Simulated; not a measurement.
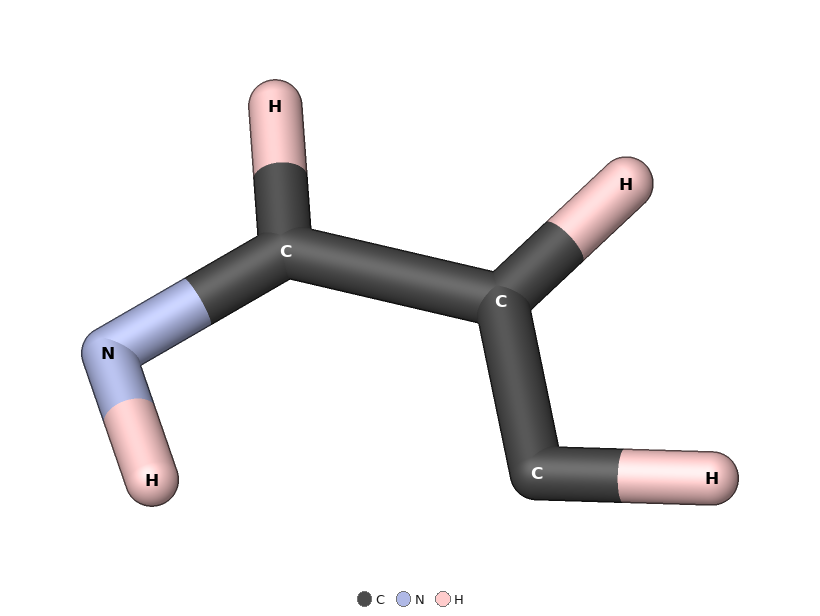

Charge −1, singlet. Computed geometry: PBE-D4/def2-SVPD optimisation. No frequency run is at hand to confirm it as a minimum. Properties computed with RKS PBE-D4/def2-SVPD.

What does the calculation give?

The species is C3H4N(-).
- dispersion correction: −15.0 kJ/mol

Cost: the run behind this (8 atoms in its input) took 22 s on 2 threads of Arm Neoverse V2. The host was shared, and the program was a development build.
